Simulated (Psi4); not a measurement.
**Single-point calculation, with input and output: GeH₂O₂F₂**

System: GeH₂O₂F₂, SMILES [OH][Ge]([OH])([F])[F].
Method: PBE/def2-TZVPP, RKS (Psi4 1.11).

The geometry comes from this level: PBE0-D4/def2-TZVP.

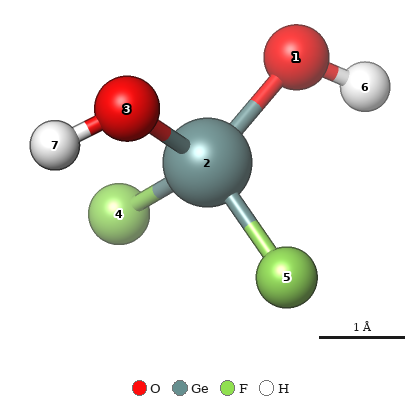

*The structure as given in the input (ball-and-stick view, seen at a tilt; atoms are numbered from 1 in the order of the input). Sticks mark near contacts.*

**Results in brief**

```json
{"quantity": "outcome", "value": "converged"}
{"quantity": "total energy", "value": "−2427.984048 hartree"}
{"quantity": "basis functions", "value": "200"}
{"quantity": "HOMO", "value": "−8.35 eV"}
{"quantity": "LUMO", "value": "−1.89 eV"}
{"quantity": "dipole moment", "value": "0.05 D"}
{"quantity": "hardware", "value": "1 thread of Intel Xeon @ 2.60GHz (Ice Lake), 24 GiB of memory available, shared host"}
{"quantity": "wall time", "value": "12 s"}
{"quantity": "peak memory", "value": "0.99 GiB"}
```

**Input file (calc.py)**
```python
import psi4

psi4.set_memory('1600 MB')
psi4.set_num_threads(1)
psi4.core.set_output_file('psi4.out', False)

molecule = psi4.geometry("""
0 1
O     -1.202000     0.550200     0.958800
Ge    -0.006900    -0.013600    -0.161000
O      1.391200    -0.528200     0.722300
F     -0.573400    -1.311100    -1.130200
F      0.347300     1.232700    -1.285900
H     -1.781300     1.218200     0.581300
H      1.886500    -1.216300     0.269100
symmetry c1
""")

psi4.set_options(dict(basis='def2-TZVPP', scf_type='df', guess='sap'))

e_tot = psi4.energy("PBE")
print('E =', round(e_tot, 9))
for k, v in sorted(psi4.core.scalar_variables().items()):
    print(f'{k:45s} {v:18.10f}')
```

Command:
```bash
python calc.py
```

**What the program printed**
```
=> Loading Basis Set <=

    Name: DEF2-TZVPP
    Role: ORBITAL
    Keyword: BASIS

         ---------------------------------------------------------
                                   SCF
                              RKS Reference
                        1 Threads,   1525 MiB Core
         ---------------------------------------------------------

  ==> Geometry <==

    Molecular point group: c1
    Full point group: C1

    Geometry (in Angstrom), charge = 0, multiplicity = 1:

       Center              X                  Y                   Z               Mass
    ------------   -----------------  -----------------  -----------------  -----------------
         O           -1.190532796554     0.564872073884     1.164779528092    15.994914619570
         GE           0.004567203446     0.001072073884     0.044979528092    73.921177761000
         O            1.402667203446    -0.513527926116     0.928279528092    15.994914619570
         F           -0.561932796554    -1.296427926116    -0.924220471908    18.998403162730
         F            0.358767203446     1.247372073884    -1.079920471908    18.998403162730
         H           -1.769832796554     1.232872073884     0.787279528092     1.007825032230
         H            1.897967203446    -1.201627926116     0.475079528092     1.007825032230

  Running in c1 symmetry.

  Rotational constants: A =      0.11913  B =      0.11781  C =      0.11128 [cm^-1]
  Rotational constants: A =   3571.57177  B =   3531.79138  C =   3336.00580 [MHz]
  Nuclear repulsion =  447.942514351373745

  Charge       = 0
  Multiplicity = 1
  Electrons    = 68
  Nalpha       = 34
  Nbeta        = 34

  ==> Algorithm <==

  SCF Algorithm Type is DF.
  DIIS enabled.
  MOM disabled.
  Fractional occupation disabled.
  Guess Type is SAP.
  Energy threshold   = 1.00e-06
  Density threshold  = 1.00e-06
  Integral threshold = 1.00e-12

  ==> Primary Basis <==

  Basis Set: DEF2-TZVPP
    Blend: DEF2-TZVPP
    Number of shells: 72
    Number of basis functions: 200
    Number of Cartesian functions: 229
    Spherical Harmonics?: true
    Max angular momentum: 3

  ==> DFT Potential <==

   => LibXC <=

    Version 7.1.2

   => Composite Functional: PBE <=

    PBE GGA Exchange-Correlation Functional

    Deriv               =              1
    GGA                 =           TRUE
    Meta                =          FALSE

    Exchange Hybrid     =          FALSE
    MP2 Hybrid          =          FALSE

   => Exchange Functionals <=

    1.0000     XC_GGA_X_PBE

   => Correlation Functionals <=

    1.0000     XC_GGA_C_PBE

   => LibXC Density Thresholds  <==

    XC_GGA_C_PBE:  1.00E-12
    XC_GGA_X_PBE:  1.00E-15

   => Molecular Quadrature <=

    Radial Scheme          =       TREUTLER
    Pruning Scheme         =           NONE
    Nuclear Scheme         =       TREUTLER

    Blocking Scheme        =         OCTREE
    BS radius alpha        =              1
    Pruning alpha          =              1
    Radial Points          =             75
    Spherical Points       =            302
    Total Points           =         151927
    Total Blocks           =           1192
    Max Points             =            256
    Max Functions          =            193
    Weights Tolerance      =       1.00E-15

   => Loading Basis Set <=

    Name: (DEF2-TZVPP AUX)
    Role: JKFIT
    Keyword: DF_BASIS_SCF

  ==> Integral Setup <==

  DFHelper Memory: AOs need 0.187 GiB; user supplied 0.551 GiB.
  SCF_SUBTYPE=INCORE selected. In-core MEM_DF algorithm will be used.
  Using in-core AOs.

  ==> MemDFJK: Density-Fitted J/K Matrices <==

    J tasked:                   Yes
    K tasked:                    No
    wK tasked:                   No
    Memory [MiB]:               563
    Algorithm:                 Core
    Schwarz Cutoff:           1E-12
    Mask sparsity (%):       4.4700
    Fitting Condition:        1E-10

   => Auxiliary Basis Set <=

  Basis Set: (DEF2-TZVPP AUX)
    Blend: DEF2-UNIVERSAL-JKFIT
    Number of shells: 172
    Number of basis functions: 610
    Number of Cartesian functions: 783
    Spherical Harmonics?: true
    Max angular momentum: 5

  Cached 100.0% of DFT collocation blocks in 0.567 [GiB].

  Minimum eigenvalue in the overlap matrix is 1.9546130754E-03.
  Reciprocal condition number of the overlap matrix is 3.5625732553E-04.
    Using symmetric orthogonalization.

  ==> Pre-Iterations <==

  ==> SAP guess <==

   => Molecular Quadrature <=

    Radial Scheme          =       TREUTLER
    Pruning Scheme         =           NONE
    Nuclear Scheme         =       TREUTLER

    Blocking Scheme        =         OCTREE
    BS radius alpha        =              1
    Pruning alpha          =              1
    Radial Points          =             75
    Spherical Points       =            302
    Total Points           =         151927
    Total Blocks           =           1192
    Max Points             =            256
    Max Functions          =            193
    Weights Tolerance      =       1.00E-15

   -------------------------------------------------------
    Irrep   Nso     Nmo     Nalpha   Nbeta   Ndocc  Nsocc
   -------------------------------------------------------
     A        200     200      34      34      34       0
   -------------------------------------------------------
    Total     200     200      34      34      34       0
   -------------------------------------------------------

  ==> Iterations <==

                           Total Energy        Delta E     RMS |[F,P]|

   @DF-RKS iter   1: -2427.36488138726736   -2.42736e+03   7.11857e-03 ADIIS/DIIS
   @DF-RKS iter   2: -2425.07763017653906    2.28725e+00   1.28775e-02 ADIIS/DIIS
   @DF-RKS iter   3: -2427.88211837213976   -2.80449e+00   2.59596e-03 ADIIS/DIIS
   @DF-RKS iter   4: -2427.94947759501292   -6.73592e-02   1.74093e-03 ADIIS/DIIS
   @DF-RKS iter   5: -2427.97989791796363   -3.04203e-02   5.63909e-04 ADIIS/DIIS
   @DF-RKS iter   6: -2427.98385765753164   -3.95974e-03   1.44572e-04 ADIIS/DIIS
   @DF-RKS iter   7: -2427.98404146022449   -1.83803e-04   2.85829e-05 DIIS
   @DF-RKS iter   8: -2427.98404775309791   -6.29287e-06   5.11573e-06 DIIS
   @DF-RKS iter   9: -2427.98404813014486   -3.77047e-07   1.07563e-06 DIIS
   @DF-RKS iter  10: -2427.98404814694641   -1.68016e-08   2.21131e-07 DIIS
  Energy and wave function converged.

  ==> Post-Iterations <==

   Electrons on quadrature grid:
      Ntotal   =   67.9999998607 ; deviation = -1.393e-07

    Orbital Energies [Eh]
    ---------------------

    Doubly Occupied:

       1A   -397.131715     2A    -49.230920     3A    -43.844952
       4A    -43.844619     5A    -43.843914     6A    -24.252707
       7A    -24.252671     8A    -18.788651     9A    -18.788644
      10A     -6.046359    11A     -4.263158    12A     -4.262461
      13A     -4.260255    14A     -1.189231    15A     -1.181617
      16A     -1.176097    17A     -1.167722    18A     -1.166679
      19A     -1.079277    20A     -1.049645    21A     -0.945475
      22A     -0.930711    23A     -0.556964    24A     -0.469947
      25A     -0.467953    26A     -0.426729    27A     -0.393978
      28A     -0.380187    29A     -0.365037    30A     -0.355746
      31A     -0.342760    32A     -0.334211    33A     -0.310736
      34A     -0.306776

    Virtual:

      35A     -0.069562    36A      0.003102    37A      0.026008
      38A      0.047299    39A      0.070847    40A      0.098319
      41A      0.198997    42A      0.204489    43A      0.211967
      44A      0.262513    45A      0.273827    46A      0.277941
      47A      0.312395    48A      0.329606    49A      0.339810
      50A      0.370107    51A      0.388418    52A      0.453842
      53A      0.454723    54A      0.462040    55A      0.477625
      56A      0.493856    57A      0.535679    58A      0.556927
      59A      0.596895    60A      0.622925    61A      0.642390
      62A      0.649201    63A      0.680663    64A      0.743149
      65A      0.767105    66A      0.784807    67A      0.803173
      68A      0.821944    69A      0.876488    70A      0.903868
      71A      0.943076    72A      0.947004    73A      0.956360
      74A      0.985997    75A      0.987721    76A      1.000084
      77A      1.040275    78A      1.056524    79A      1.117580
      80A      1.150695    81A      1.160352    82A      1.234836
      83A      1.253315    84A      1.293130    85A      1.395455
      86A      1.672077    87A      1.678448    88A      1.731928
      89A      1.774397    90A      1.787745    91A      1.802491
      92A      1.866869    93A      1.877977    94A      1.926380
      95A      1.961579    96A      1.981761    97A      1.991935
      98A      2.030712    99A      2.118921   100A      2.252924
     101A      2.262311   102A      2.271572   103A      2.285842
     104A      2.315564   105A      2.364205   106A      2.437356
     107A      2.439341   108A      2.526031   109A      2.553591
     110A      2.562055   111A      2.566619   112A      2.660422
     113A      2.733053   114A      2.771252   115A      2.794241
     116A      2.826260   117A      3.014856   118A      3.121964
     119A      3.151887   120A      3.178360   121A      3.183088
     122A      3.204208   123A      3.213593   124A      3.227289
     125A      3.255705   126A      3.267588   127A      3.268092
     128A      3.427719   129A      3.432801   130A      3.472897
     131A      3.526225   132A      3.561736   133A      3.717476
     134A      3.765184   135A      3.855320   136A      3.901205
     137A      3.945014   138A      3.947618   139A      3.987652
     140A      4.077026   141A      4.120001   142A      4.159152
     143A      4.700090   144A      4.763999   145A      4.799280
     146A      4.847889   147A      4.852912   148A      5.035344
     149A      5.063777   150A      5.108820   151A      5.164050
     152A      5.268769   153A      5.310183   154A      5.328795
     155A      5.379753   156A      5.827361   157A      6.230966
     158A      6.232177   159A      6.353021   160A      6.385095
     161A      6.389580   162A      6.417037   163A      6.479482
     164A      6.489504   165A      6.493603   166A      6.498763
     167A      6.687887   168A      6.709629   169A      6.718947
     170A      6.722920   171A      6.727305   172A      6.728401
     173A      6.731314   174A      6.738187   175A      6.748625
     176A      6.771536   177A      6.785890   178A      6.788536
     179A      6.816145   180A      6.829056   181A      6.845227
     182A      6.848309   183A      6.985058   184A      7.067058
     185A      7.221357   186A      7.226273   187A      8.121562
     188A      8.126122   189A      8.152622   190A      8.179099
     191A      8.363930   192A      8.421153   193A      8.452424
     194A      8.480042   195A      8.695540   196A      8.754009
     197A     43.270487   198A     43.376263   199A     56.418281
     200A     56.560218

    Final Occupation by Irrep:
              A
    DOCC [    34 ]
    NA   [    34 ]
    NB   [    34 ]

  @DF-RKS Final Energy: -2427.98404814694641

   => Energetics <=

    Nuclear Repulsion Energy =            447.9425143513737453
    One-Electron Energy =               -4274.4340750960936930
    Two-Electron Energy =                1515.9021655693634330
    DFT Exchange-Correlation Energy =    -117.3946529715896361
    Empirical Dispersion Energy =           0.0000000000000000
    VV10 Nonlocal Energy =                  0.0000000000000000
    Total Energy =                      -2427.9840481469464066

Computation Completed

Properties will be evaluated at   0.000000,   0.000000,   0.000000 [a0]

Properties computed using the SCF density matrix

 Multipole Moments:

 ------------------------------------------------------------------------------------
     Multipole            Electronic (a.u.)      Nuclear  (a.u.)        Total (a.u.)
 ------------------------------------------------------------------------------------

 L = 1.  Multiply by 2.5417464519 to convert [e a0] to [Debye]
 Dipole X            :         -0.2676634            0.2699849            0.0023214
 Dipole Y            :         -0.0653690            0.0657644            0.0003954
 Dipole Z            :         -2.6420226            2.6624501            0.0204275
 Magnitude           :                                                    0.0205628

 ------------------------------------------------------------------------------------

	total time  =         11 seconds =       0.18 minutes
```

**Standard output**
```
E = -2427.984048147
CURRENT ENERGY                                  -2427.9840481469
CURRENT REFERENCE ENERGY                        -2427.9840481469
DD SOLVATION ENERGY                                 0.0000000000
DFT FUNCTIONAL TOTAL ENERGY                     -2427.9840481469
DFT TOTAL ENERGY                                -2427.9840481469
DFT VV10 ENERGY                                     0.0000000000
DFT XC ENERGY                                    -117.3946529716
GRID ELECTRONS ALPHA                               33.9999999303
GRID ELECTRONS BETA                                33.9999999303
GRID ELECTRONS TOTAL                               67.9999998607
NUCLEAR REPULSION ENERGY                          447.9425143514
ONE-ELECTRON ENERGY                             -4274.4340750961
PCM POLARIZATION ENERGY                             0.0000000000
PE ENERGY                                           0.0000000000
SCF ITERATION ENERGY                            -2427.9840481469
SCF ITERATIONS                                     10.0000000000
SCF TOTAL ENERGY                                -2427.9840481469
TWO-ELECTRON ENERGY                              1515.9021655694
XC GRID RADIAL POINTS                              75.0000000000
XC GRID SPHERICAL POINTS                          302.0000000000
XC GRID TOTAL POINTS                           151927.0000000000
```

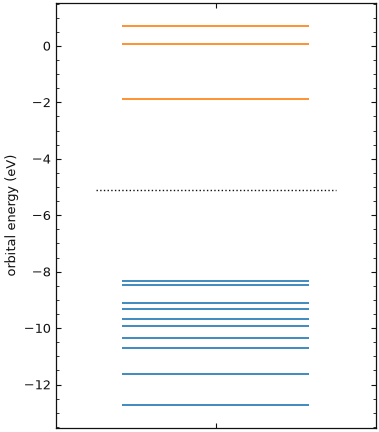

*Orbital energies near the frontier; the dotted line parts filled from empty levels, and levels within 0.02 eV of each other stand side by side.*

Highest filled −8.35 eV, lowest empty −1.89 eV, 6.46 eV apart.
